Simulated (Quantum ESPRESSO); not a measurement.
# Wannier-interpolated electron–phonon scattering in Pt (Fm-3m), part 3 of 4

Wanted: λ, Tc and ρ(T) of Pt (Fm-3m) from Quantum ESPRESSO and EPW.

Quantum ESPRESSO 7.5; DFT PBE, scalar-relativistic, plane waves, PseudoDojo 0.4.1 norm-conserving pseudopotentials.

So far. Step 3 (Ground state): The Fermi level lies at 22.56 eV and the pressure is 0.067 GPa. Step 4 (Phonons on the coarse mesh): The lowest mode off the zone centre lies at 50.9 cm⁻¹ and the highest of all solved modes at 186 cm⁻¹, so the solved wavevectors are stable. The acoustic modes at the centre lie within 3.2 cm⁻¹ of zero before the sum rule is imposed.

**7. Wannier functions and couplings**

Projections Pt s, p, d start 9 Wannier functions; states up to 2.5 eV over the Fermi level are frozen, and the projected functions are kept without the localisation step. Hamiltonian, force constants and couplings go to real space.

epw1.in reads:

```
--
&inputepw
   prefix = 'x'
   outdir = './tmp'
   dvscf_dir = './save'
   elph = .true.
   etf_mem = 1
   nbndsub = 9
   bands_skipped = 'exclude_bands = 1-4'
   use_ws = .true.
   vme = 'wannier'
   asr_typ = 'crystal'
   nk1 = 8
   nk2 = 8
   nk3 = 8
   nq1 = 4
   nq2 = 4
   nq3 = 4
   amass(1) = 195.084
   epwwrite = .true.
   epwread = .false.
   wannierize = .true.
   num_iter = 0
   dis_win_max = 62.56
   dis_froz_max = 25.059
   proj(1) = 'Pt:s;p;d'
   wdata(1) = 'dis_num_iter = 600'
   wdata(2) = 'guiding_centres = .true.'
   wdata(3) = 'num_print_cycles = 50'
   wdata(4) = 'dis_mix_ratio = 0.7'
   band_plot = .true.
   filkf = 'path.dat'
   filqf = 'path.dat'
   fsthick = 100.0
   efermi_read = .true.
   fermi_energy = 22.5591
/
```

Run with:

```console
$ OMP_NUM_THREADS=1 mpirun -n 8 epw.x -nk 8 -in epw1.in > epw1.out
```

Log:

```text
[the first part of the log is left out]
     Number of WS vectors for phonons       93
     Number of WS vectors for electron-phonon       93
     Maximum number of cores for efficient parallelization       93
     Inside velocity step 1
     Velocity matrix elements calculated
     Writing Hamiltonian, Dynamical matrix and EP vertex in Wann rep to file
     ===================================================================
     Memory usage:  VmHWM =       284Mb
                   VmPeak =       751Mb
     ===================================================================
     Using q-mesh file: path.dat
     WARNING: q-point weigths do not add up to 1 [loadqmesh_serial]
     Size of q point mesh for interpolation:         45
     Using k-mesh file: path.dat
     WARNING: k-point weigths do not add up to 1 [loadkmesh_para]
     Size of k point mesh for interpolation:         45
     Fermi energy coarse grid =  22.483118 eV
     ===================================================================
     Fermi energy is read from the input file: Ef =  22.559100 eV
     ===================================================================
     Skipping    4 occupied bands:
     The Fermi level will be determined with  10.00000 electrons
              ibndmin =     1  ebndmin =    12.670 eV
              ibndmax =     9  ebndmax =    50.120 eV
     Number of ep-matrix elements per pool :         1458 ~=   11.39 Kb (@ 8 bytes/ DP)
     We only need to compute       45 q-points
     ===================================================================
     Memory usage:  VmHWM =       284Mb
                   VmPeak =       751Mb
     ===================================================================
```

Wall time 4.7 min (8 MPI ranks of Arm Neoverse V1, shared host).

Numbers from this step:

- r.m.s. error of the interpolated bands from 2 eV under to 1 eV over the Fermi level: 5.3 meV
- largest error in that range: 25.2 meV
- lowest interpolated frequency on the path: 0 cm⁻¹

The electronic bands at the labelled points (eV, zero at the Fermi level; # counts the bands kept):

```csv
point,#2,#3,#4,#5,#6,#7,#8,#9
K,-5.21,-2.73,-1.26,-0.19,5.57,6.53,9.78,14.39
Γ,-3.62,-3.62,-3.62,-1.57,-1.57,14.67,19.43,19.43
L,-3.67,-3.67,-0.39,0.01,0.01,5.55,14.23,18.69
W,-4.34,-4.34,-1.91,0.44,6.85,8.08,8.08,11.72
X,-6.31,-0.02,0.44,0.44,1.80,8.48,11.25,11.25
```

The same for Wannier interpolation:

```csv
point,#2,#3,#4,#5,#6,#7,#8,#9
K,-5.21,-2.73,-1.26,-0.19,5.62,6.96,11.18,14.53
Γ,-3.62,-3.62,-3.62,-1.57,-1.57,26.20,26.20,26.20
L,-3.67,-3.67,-0.39,0.01,0.01,5.59,21.02,21.02
W,-4.34,-4.34,-1.91,0.44,6.85,8.38,8.38,15.11
X,-6.31,-0.02,0.44,0.44,1.80,8.70,11.33,11.33
```

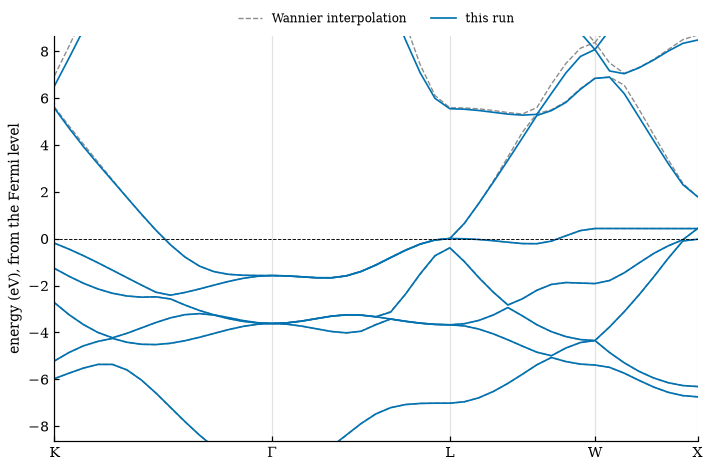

Electronic bands along the path; dashed: Wannier interpolation.

The phonon branches at the labelled points (cm⁻¹):

```csv
point,branch 1,branch 2,branch 3
K,108,133,158
Γ,0,0,0
L,89,89,186
W,98,145,145
X,122,122,180
```

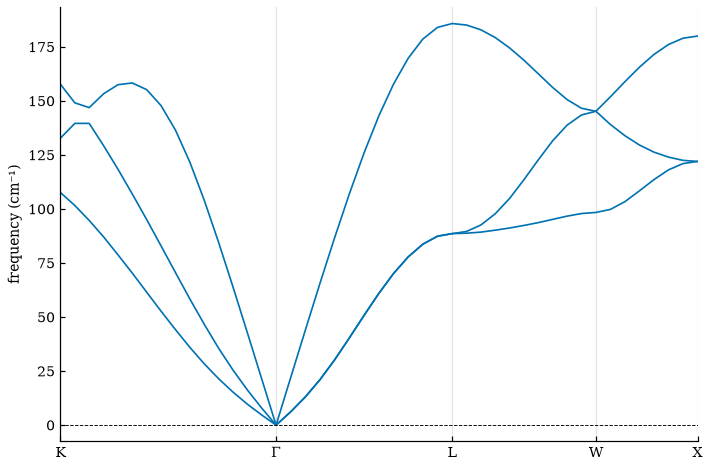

Phonon branches along the path.

Near the Fermi level the interpolated bands miss those of pw.x by 5 meV r.m.s. and 25 meV at most, each level matched to the nearest interpolated one; the r.m.s. value is under the 60 meV set for going on.

**8. Coupling and Tc: fine k 20×20×20, q 10×10×10, width 0.15 eV, window 0.61 eV**

The couplings are interpolated to a fine mesh near the Fermi level; their sum gives α²F and λ, and the linearised gap equation gives Tc.

a2f-1.in reads:

```
--
&inputepw
   prefix = 'x'
   outdir = './tmp'
   dvscf_dir = './save'
   elph = .true.
   etf_mem = 1
   nbndsub = 9
   bands_skipped = 'exclude_bands = 1-4'
   use_ws = .true.
   vme = 'wannier'
   asr_typ = 'crystal'
   nk1 = 8
   nk2 = 8
   nk3 = 8
   nq1 = 4
   nq2 = 4
   nq3 = 4
   amass(1) = 195.084
   epwwrite = .false.
   epwread = .true.
   wannierize = .false.
   nkf1 = 20
   nkf2 = 20
   nkf3 = 20
   nqf1 = 10
   nqf2 = 10
   nqf3 = 10
   mp_mesh_k = .true.
   ephwrite = .true.
   eliashberg = .true.
   liso = .true.
   limag = .true.
   tc_linear = .true.
   tc_linear_solver = 'lapack'
   fsthick = 0.61
   degaussw = 0.15
   degaussq = 0.5
   nqstep = 500
   muc = 0.13
   wscut = 0.3
   nsiter = 500
   nstemp = 7
   temps = 0.5 1.0 2.0 4.0 8.0 16.0 32.0
/
```

Run with:

```console
$ OMP_NUM_THREADS=1 mpirun -n 8 epw.x -nk 8 -in a2f-1.in > a2f-1.out
```

Log:

```text
[the first part of the log is left out]
            Electron smearing (eV) =    0.150000000000000D+00
                 Fermi window (eV) =    0.610000000000000D+00
     Finish writing .ephmat files
     ===================================================================
     Memory usage:  VmHWM =        47Mb
                   VmPeak =       522Mb
     ===================================================================
     Finish writing dos file x.dos
     Finish writing phdos files x.phdos and x.phdos_proj
     ===================================================================
     Solve isotropic Eliashberg equations
     ===================================================================
     Finish reading freq file
                  Fermi level (eV) =     2.2535802378E+01
     DOS(states/spin/eV/Unit Cell) =     9.2896548076E-01
            Electron smearing (eV) =     1.5000000000E-01
                 Fermi window (eV) =     6.1000000000E-01
     Nr irreducible k-points within the Fermi shell =       173 out of       256
           4 bands within the Fermi window
     Finish reading egnv file
     Max nr of q-points =       771
     Finish reading ikmap files
     Start reading .ephmat files
     Finish reading .ephmat files
     a2f file is not found to estimate initial gap: calculating a2f files
     Finish reading a2f file
     Electron-phonon coupling strength =    0.5900646
     Estimated Tc using McMillan expression =   1.5566 K for muc =   0.1300
     Estimated Tc using Allen-Dynes modified McMillan expression =   1.5971 K
     Estimated Tc using SISSO machine learning model =   1.5569 K
     Estimated w_log =   8.8663 meV
     Estimated BCS superconducting gap using McMillan Tc =   0.2361 meV
     WARNING WARNING WARNING
     The code may crash since tempsmax =   32.000 K is larger than McMillan Tc =     1.557 K
     Start: Solving (isotropic) linearized Eliashberg equation with solver = lapack
     For the first Temp.    0.50  K
       Total number of frequency points nsiw(     1) =   1108
       Cutoff frequency wscut =     0.3001
     Superconducting transition temp. Tc is the one which has Max. eigenvalue close to 1
      -----------------------------------------------------------------
             Temp.       Max.         nsiw     wscut    Nr. of iters
             (K)       eigenvalue    (itemp)   (eV)      to Converge
      -----------------------------------------------------------------
             0.50      1.6682912     1108      0.3001        1
             1.00      1.3616032      554      0.3002        1
             2.00      1.0595815      277      0.3005        1
             4.00      0.7651923      139      0.3021        1
             8.00      0.4854940       69      0.3010        1
            16.00      0.2433066       35      0.3075        1
            32.00      0.0808526       17      0.3032        1
      -----------------------------------------------------------------
     Finish: Solving (isotropic) linearized Eliashberg equation
```

The job ended after 97 s (8 MPI ranks; 13 min of CPU time).

Numbers from this step:

- coupling constant λ: 0.5901
- log mean phonon energy ħω_log: 8.866 meV
- density of states at the Fermi level: 0.9290 states/eV a spin and cell
- Fermi level on the fine mesh: 22.54 eV

The a2F has structure finer than the step of the table below, so its rows give means over 1 meV, whole bins alone (the curve runs from 0.051 to 25.2 meV). Peaks (meV: height): 7.8: 0.235, 11.2: 0.413, 15.7: 0.189, 20.1: 0.151.

Table of a2F by phonon energy; means over each step:

```csv
phonon energy (meV),a2F
1,0.00222
2,0.0243
3,0.0273
4,0.0631
5,0.0926
6,0.0942
7,0.126
8,0.189
9,0.163
10,0.274
11,0.380
12,0.341
13,0.274
14,0.155
15,0.161
16,0.137
17,0.0545
18,0.0481
19,0.0811
20,0.139
21,0.0986
22,0.0394
23,0.00636
24,1.3e-4
```

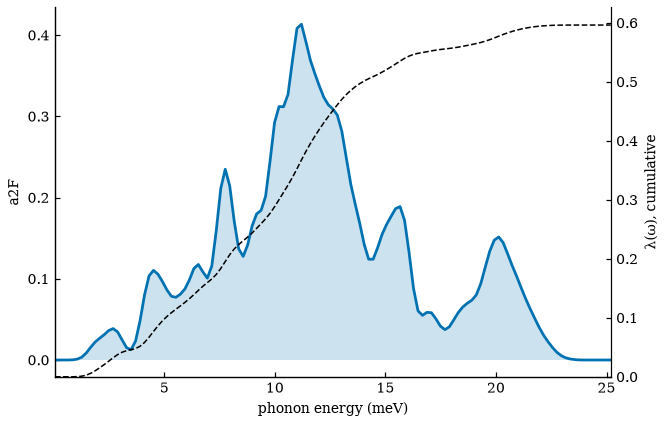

A2F, plotted against phonon energy. The dashed line is the running λ.

λ = 0.590 and ħω_log = 8.87 meV. The eigenvalue passes 1 near 2.3 K.

**9. Resistivity: fine k 24×24×24, q 12×12×12, adaptive width, window 0.32 eV**

The Boltzmann equation is solved by iteration on a fine mesh; only states within the window around the Fermi level enter.

bte-1.in reads:

```
--
&inputepw
   prefix = 'x'
   outdir = './tmp'
   dvscf_dir = './save'
   elph = .true.
   etf_mem = 1
   nbndsub = 9
   bands_skipped = 'exclude_bands = 1-4'
   use_ws = .true.
   vme = 'wannier'
   asr_typ = 'crystal'
   nk1 = 8
   nk2 = 8
   nk3 = 8
   nq1 = 4
   nq2 = 4
   nq3 = 4
   amass(1) = 195.084
   epwwrite = .false.
   epwread = .true.
   wannierize = .false.
   nkf1 = 24
   nkf2 = 24
   nkf3 = 24
   nqf1 = 12
   nqf2 = 12
   nqf3 = 12
   mp_mesh_k = .true.
   scattering = .true.
   iterative_bte = .true.
   epmatkqread = .false.
   assume_metal = .true.
   int_mob = .false.
   carrier = .false.
   ngaussw = -99
   mob_maxiter = 200
   broyden_beta = 0.7
   fsthick = 0.32
   degaussw = 0.0
   nstemp = 6
   temps = 150 200 273 300 400 500
   restart = .false.
   selecqread = .false.
/
```

Run with:

```console
$ OMP_NUM_THREADS=1 mpirun -n 8 epw.x -nk 8 -in bte-1.in > bte-1.out
```

Log:

```text
[the first part of the log is left out]
     =============================================================================================
     Start solving iterative Boltzmann Transport Equation
     =============================================================================================
     Iteration number:         1
     =============================================================================================
       Temp     Fermi        DOS        Population SR                 Conductivity
        [K]      [eV]    [states/Ry] [carriers per cell]               [Ohm.cm]^-1
     =============================================================================================
      150.000  22.5268   0.17649E+02  -0.17764E-14    0.304499E+06   -0.388447E-12   -0.298833E-13
                                       0.23329E-13    0.000000E+00    0.304499E+06    0.232340E-11
                                       0.44198E-14   -0.418233E-12    0.751137E-12    0.304499E+06
      200.000  22.5263   0.17767E+02  -0.88818E-15    0.235594E+06   -0.291074E-12    0.263777E-12
                                      -0.36360E-14    0.484966E-12    0.235594E+06   -0.137148E-11
                                      -0.31223E-14    0.360452E-12   -0.195170E-11    0.235594E+06
      273.000  22.5259   0.17740E+02  -0.88818E-15    0.167614E+06    0.947200E-16   -0.115300E-12
                                      -0.68522E-14   -0.969932E-13    0.167614E+06    0.769924E-12
                                       0.21403E-15    0.272757E-12    0.154053E-11    0.167614E+06
      300.000  22.5259   0.17731E+02   0.00000E+00    0.150145E+06   -0.971353E-13    0.324401E-12
                                       0.19984E-14    0.969932E-13    0.150145E+06    0.120336E-11
                                       0.26578E-14    0.275747E-12    0.803986E-12    0.150145E+06
      400.000  22.5263   0.17771E+02   0.44409E-15    0.106268E+06   -0.484966E-13   -0.106457E-13
                                      -0.21962E-14    0.484966E-13    0.106268E+06    0.237200E-12
                                      -0.23354E-14    0.863913E-13   -0.151337E-12    0.106268E+06
      500.000  22.5273   0.17459E+02  -0.22204E-15    0.807556E+05   -0.169655E-12    0.162242E-12
                                      -0.26515E-14   -0.242483E-13    0.807556E+05   -0.269558E-12
                                      -0.32222E-14   -0.104535E-12    0.215169E-12    0.807556E+05
                                                      0.304499E+06    Max error
     [...]
     Iteration number:        24
     =============================================================================================
       Temp     Fermi        DOS        Population SR                 Conductivity
        [K]      [eV]    [states/Ry] [carriers per cell]               [Ohm.cm]^-1
     =============================================================================================
      150.000  22.5268   0.17649E+02   0.00000E+00    0.309004E+06   -0.194271E-12   -0.709062E-12
                                       0.99296E-14    0.000000E+00    0.309004E+06    0.221578E-11
                                      -0.44623E-14    0.163584E-12    0.663521E-12    0.309004E+06
      200.000  22.5263   0.17767E+02   0.88818E-15    0.239112E+06    0.193986E-12   -0.318276E-12
                                       0.10665E-13    0.000000E+00    0.239112E+06   -0.158542E-13
                                      -0.71193E-14    0.263358E-12   -0.396777E-12    0.239112E+06
      273.000  22.5259   0.17740E+02  -0.88818E-15    0.170136E+06    0.142080E-15   -0.212354E-12
                                      -0.58044E-14   -0.969932E-13    0.170136E+06    0.125110E-11
                                      -0.22286E-14    0.175699E-12    0.857692E-12    0.170136E+06
      300.000  22.5259   0.17731E+02   0.00000E+00    0.152393E+06   -0.970406E-13   -0.306107E-12
                                      -0.85001E-15    0.969932E-13    0.152393E+06    0.236452E-12
                                      -0.40037E-14   -0.306268E-12    0.818904E-12    0.152393E+06
      400.000  22.5263   0.17771E+02  -0.44409E-15    0.107850E+06    0.194034E-12   -0.157683E-12
                                      -0.30791E-14   -0.969932E-13    0.107850E+06   -0.587623E-12
                                       0.51030E-14   -0.254634E-12    0.381794E-12    0.107850E+06
      500.000  22.5273   0.17459E+02  -0.22204E-15    0.819474E+05   -0.485677E-13    0.186469E-12
                                       0.14233E-14    0.484966E-13    0.819474E+05   -0.453338E-14
                                      -0.16680E-14    0.894287E-13   -0.244033E-12    0.819474E+05
                                                      0.630855E-06    Max error
```

Wall time 2 min (8 MPI ranks).

Numbers from this step:

- iterations: 24
- resistivity at 300 K: 6.562 μΩ cm

Resistivity, by row:

```csv
T (K),rho_xx (μΩ cm),rho_yy,rho_zz,"relaxation-time approximation, mean of the axes (μΩ cm)"
150,3.236,3.236,3.236,3.112
200,4.182,4.182,4.182,4.033
273,5.878,5.878,5.878,5.673
300,6.562,6.562,6.562,6.336
400,9.272,9.272,9.272,8.967
500,12.2,12.2,12.2,11.81
```

ρ(300 K) = 6.56 μΩ cm; the relaxation-time start gave 6.34. One mesh does not show convergence. The largest adaptive width printed is 0.76 eV, against a window of 0.32 eV outside which no state is counted.

**10. Resistivity, input with a fault, fine q mesh 16×16×16, fine mesh 16×16×16**

Another input is tried.

bad.in, as its differences from bte-1.in of step 9:

```diff
@@ -22,8 +22,8 @@
    wannierize = .false.
-   nkf1 = 24
-   nkf2 = 24
-   nkf3 = 24
-   nqf1 = 12
-   nqf2 = 12
-   nqf3 = 12
+   nkf1 = 16
+   nkf2 = 16
+   nkf3 = 16
+   nqf1 = 16
+   nqf2 = 16
+   nqf3 = 16
    mp_mesh_k = .true.
@@ -38,3 +38,3 @@
    broyden_beta = 0.7
-   fsthick = 0.32
+   fsthick = 0.05
    degaussw = 0.0
```

Run with:

```console
$ OMP_NUM_THREADS=1 mpirun -n 8 epw.x -nk 8 -in bad.in > bad.out
```

Log:

```text
[the first part of the log is left out]
     =============================================================================================
     Start solving iterative Boltzmann Transport Equation
     =============================================================================================
     Iteration number:         1
     =============================================================================================
       Temp     Fermi        DOS        Population SR                 Conductivity
        [K]      [eV]    [states/Ry] [carriers per cell]               [Ohm.cm]^-1
     =============================================================================================
      150.000  22.5107   0.48972E+01   0.00000E+00    0.522530E+06    0.193986E-12   -0.193986E-12
                                       0.32863E-13   -0.387973E-12    0.522530E+06   -0.130941E-11
                                      -0.39968E-14   -0.969932E-13   -0.137730E-10    0.522530E+06
      200.000  22.5127   0.69540E+00  -0.35527E-14    0.395145E+06    0.387973E-12    0.824442E-12
                                       0.17764E-13   -0.775946E-12    0.395145E+06   -0.446169E-11
                                       0.13323E-13    0.387973E-12   -0.756547E-11    0.395145E+06
      273.000  22.5147   0.10011E+00   0.17764E-14    0.280784E+06    0.387973E-12    0.101843E-11
                                      -0.40856E-13    0.387973E-12    0.280784E+06    0.193986E-12
                                      -0.29310E-13    0.969932E-13   -0.601358E-11    0.280784E+06
      300.000  22.5153   0.57004E-01   0.00000E+00    0.249729E+06   -0.775946E-12   -0.533463E-12
                                       0.35527E-14    0.000000E+00    0.249729E+06    0.290980E-11
                                       0.71054E-14    0.387973E-12    0.135791E-11    0.249729E+06
      400.000  22.5171   0.89422E-02  -0.17764E-14    0.167562E+06   -0.387973E-12   -0.436470E-12
                                      -0.35527E-14   -0.581959E-12    0.167562E+06   -0.237633E-11
                                      -0.11102E-13    0.193986E-12   -0.872939E-12    0.167562E+06
      500.000  22.5189   0.14413E-02  -0.17764E-14    0.118671E+06   -0.581959E-12   -0.387973E-12
                                      -0.62172E-14   -0.193986E-12    0.118671E+06    0.145490E-12
                                       0.75495E-14   -0.290980E-12    0.198836E-11    0.118671E+06
                                                      0.522530E+06    Max error
     [...]
     Iteration number:        23
     =============================================================================================
       Temp     Fermi        DOS        Population SR                 Conductivity
        [K]      [eV]    [states/Ry] [carriers per cell]               [Ohm.cm]^-1
     =============================================================================================
      150.000  22.5107   0.48972E+01  -0.17764E-14    0.528345E+06   -0.581959E-12   -0.533463E-12
                                       0.21316E-13    0.969932E-12    0.528345E+06    0.809893E-11
                                      -0.67502E-13   -0.969932E-13   -0.271581E-11    0.528345E+06
      200.000  22.5127   0.69540E+00  -0.35527E-14    0.399377E+06   -0.349176E-11    0.242483E-11
                                       0.37303E-13   -0.775946E-12    0.399377E+06    0.766247E-11
                                      -0.31974E-13   -0.484966E-12   -0.242483E-11    0.399377E+06
      273.000  22.5147   0.10011E+00   0.17764E-14    0.283786E+06    0.116392E-11   -0.290980E-12
                                       0.53291E-14    0.000000E+00    0.283786E+06   -0.349176E-11
                                      -0.57732E-13   -0.969932E-13    0.174588E-11    0.283786E+06
      300.000  22.5153   0.57004E-01   0.00000E+00    0.252390E+06   -0.387973E-12   -0.135791E-11
                                       0.19540E-13   -0.775946E-12    0.252390E+06    0.000000E+00
                                      -0.79936E-14    0.193986E-12    0.775946E-12    0.252390E+06
      400.000  22.5171   0.89422E-02   0.17764E-14    0.169296E+06    0.193986E-12    0.969932E-13
                                      -0.17764E-13    0.000000E+00    0.169296E+06   -0.276431E-11
                                       0.39968E-14   -0.678953E-12   -0.203686E-11    0.169296E+06
      500.000  22.5189   0.14413E-02   0.00000E+00    0.119876E+06    0.193986E-12   -0.969932E-13
                                      -0.88818E-15    0.000000E+00    0.119876E+06   -0.339476E-12
                                       0.66613E-14   -0.484966E-13    0.533463E-12    0.119876E+06
                                                      0.756525E-06    Max error
```

Wall time 3.2 min (8 MPI ranks); 26 min of CPU time.

This step gave:

```yaml
iterations: 23
resistivity_at_300_k: 3.962 μΩ cm
```

Resistivity, by row:

```csv
T (K),rho_xx (μΩ cm),rho_yy,rho_zz,"relaxation-time approximation, mean of the axes (μΩ cm)"
150,1.893,1.893,1.893,1.822
200,2.504,2.504,2.504,2.416
273,3.524,3.524,3.524,3.408
300,3.962,3.962,3.962,3.834
400,5.907,5.907,5.907,5.722
500,8.342,8.342,8.342,8.088
```

This input has a window narrower than the thermal spread, and its ρ(300 K) = 3.96 μΩ cm is no result.

[end of part 3 of 4]

[The logs of pw.x and epw.x are selected lines.]

[Logs are printed without paths, hosts, clocks, repeated set-up lines and the standing remarks that a program may print on its own settings, such as how far it seeks lower states.]

[Hosts, paths, dates, database ids (printed as entryN), source tags and the programs' standing remarks are cut or masked in the printed files.]
